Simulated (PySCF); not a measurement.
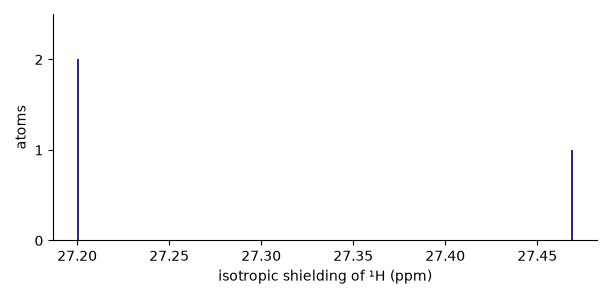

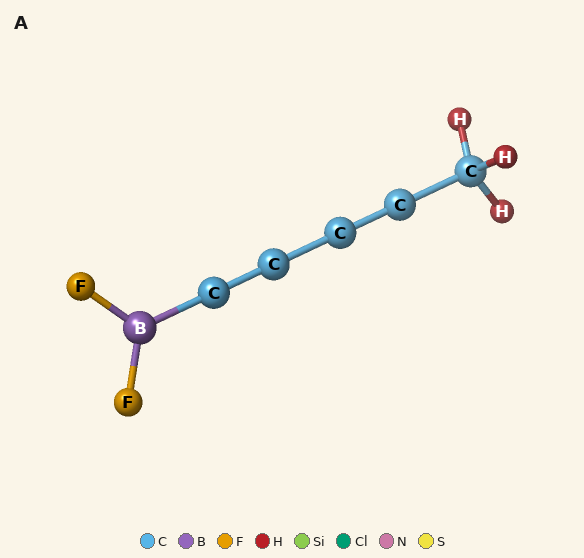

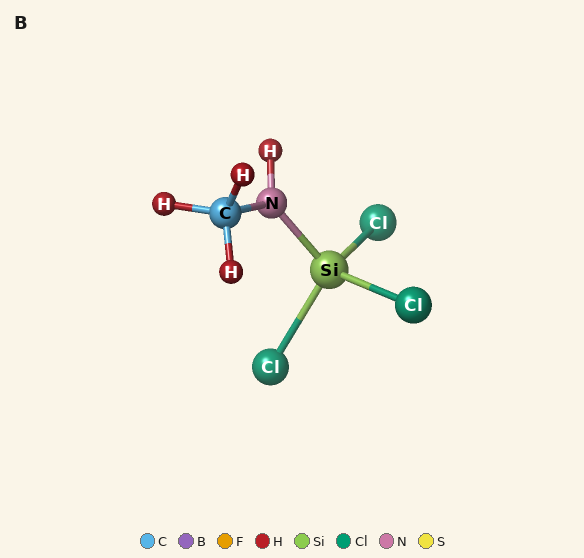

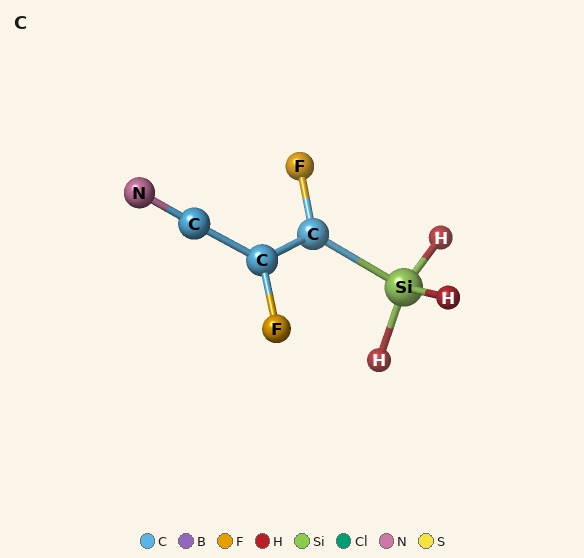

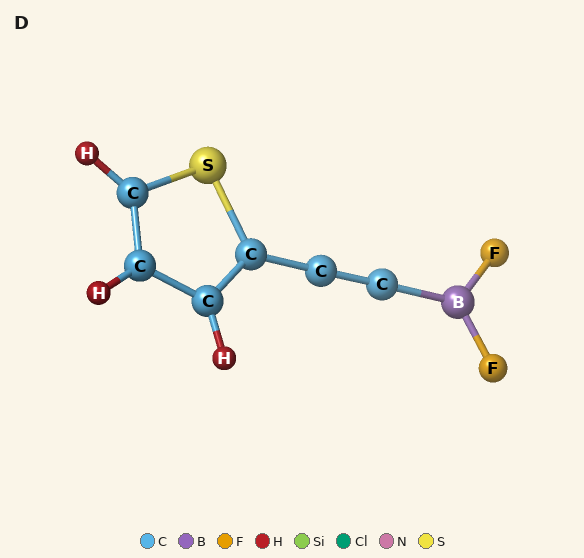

The sticks are computed shieldings of one of the molecules, for one fixed geometry (GFN2-xTB) with near-equal lines merged to their mean. Low shielding means a high chemical shift. Method: GIAO PBE0/pcSseg-1 NMR shielding, non-relativistic, gas phase (PySCF 2.14.0).

Which molecule gives this pattern?

Answer. C, `N#C/C(F)=C(\F)[SiH3]`. Its 3 H atoms give lines at 27.20 (2 atoms), 27.47 ppm.

The geometry is semi-empirical. Around B, Si such bond lengths and angles can be off by a tenth of an ångström or more and by several degrees, and values that hang on the shape move with them.

Time and hardware: 4 timed runs behind this (PBE0/pcSseg-1 NMR shielding; inputs of 10 to 13 atoms) took 15 to 30 s of wall time each, on one thread of various Intel Xeon processors. The hosts were shared with other jobs, which can slow a run.
